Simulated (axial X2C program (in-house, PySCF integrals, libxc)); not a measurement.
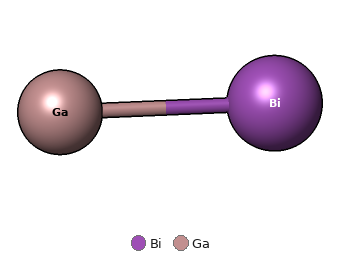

Figure 1. The molecule at the reference distance of 2.724 Å.

**BiGa: relativistic diatomic calculation**

- system: BiGa, single determinant with M_S = 1 and |Λ| = 1 (not the lowest found).
- method: PBE0, spin-free X2C-1e, Bi dyall-cv3z, Ga dyall-cv3z (cores contracted) (axial X2C program (in-house, PySCF integrals, libxc))

Summary:

- outcome: converged
- largest ⟨S²⟩ along the curve: 2.06
- hardware: 1 thread of Arm Neoverse V1, 24 GiB of memory available, shared host
- wall time: 13 s
- peak memory: 0.68 GiB

Notes:

To bear in mind: 6 of the 10 points asked for were kept.

Input:
```
{"zs": [83, 31], "q": 0, "bas": ["dyall-cv3z", "dyall-cv3z"], "levels": ["PBE0", "HF", "TPSSh"], "cc": true, "r0": 2.75, "thr": -1.0, "nmax": 90, "npts": 10, "nst": 2, "ntry": 6}
```

The line is the task of a batch: nuclear charges, charge, bases, the levels to run, a first guess of the distance and further settings. This report covers PBE0 without spin-orbit coupling. The log is that of the reference distance 2.724 Å.

The run was one of a batch that the task file lists, launched with:
```bash
python <driver script> task.json out
```

Output:
```
spin-free X2C-1e  PBE0
basis functions 263  fitting functions 1483  grid points 5804
iter        total energy     max residual
   1     -23478.859882054     1.46e+01
   2     -23479.088582195     1.18e-01
   3     -23479.088892758     8.67e-02
   4     -23479.088952979     1.97e-02
   5     -23479.088969817     2.00e-02
   6     -23479.088982728     7.22e-03
   7     -23479.088983728     3.29e-04
   8     -23479.088983902     1.38e-03
   9     -23479.088983988     4.67e-05
  10     -23479.088984000     1.52e-04
  11     -23479.088984003     3.39e-05
  12     -23479.088984005     6.70e-05
  13     -23479.088984005     1.23e-05
converged
one-electron -33147.27331759  Coulomb 9647.71592273  exact exchange -117.98766835  xc functional -361.38715270  nuclear repulsion 499.84323190
```

The points of the curve:

```csv
R (Å),E (hartree),"dipole (D; origin at the first atom, positive when the second is positive)",highest filled (eV),lowest empty (eV)
2.561,−23479.090560,1.31,−5.03,−3.44
2.642,−23479.090470,1.54,−4.93,−3.43
2.724,−23479.088984,1.77,−4.82,−3.44
2.819,−23479.086030,2.06,−4.71,−3.44
2.915,−23479.082209,2.35,−4.61,−3.43
3.037,−23479.076578,2.69,−4.48,−3.41
```

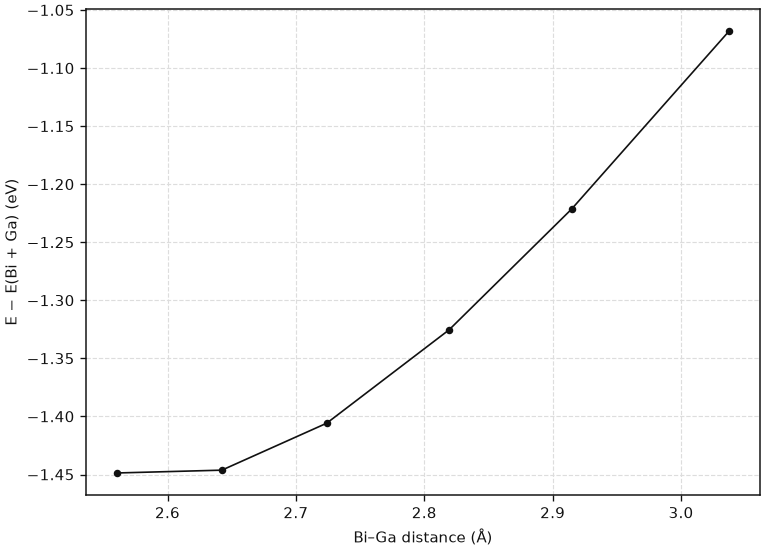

Figure 2. Energy at 6 bond lengths, for one set of occupations held fixed; the line joins the points. The lowest point is at 2.56 Å, the end of the range, so no minimum is bracketed. The lowest point lies 1.45 eV below Bi + Ga.

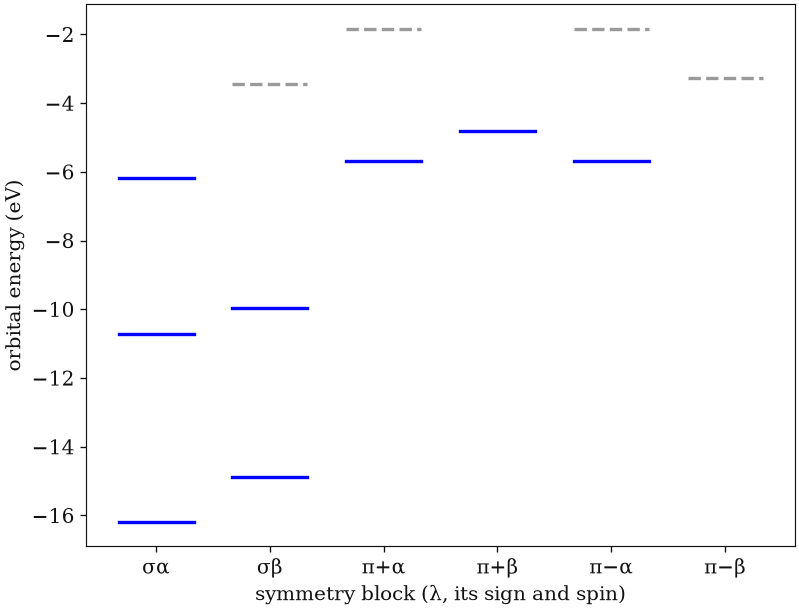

Figure 3. Orbital energies near the frontier at 2.72 Å, filled (solid) and empty (dashed); a label such as π−α means λ = −1 and α spin. The highest filled orbital (π+β; 71 % Bi p, 25 % Ga p) lies at −4.82 eV, the lowest empty one (σβ; 48 % Bi p, 41 % Ga p) at −3.44 eV.
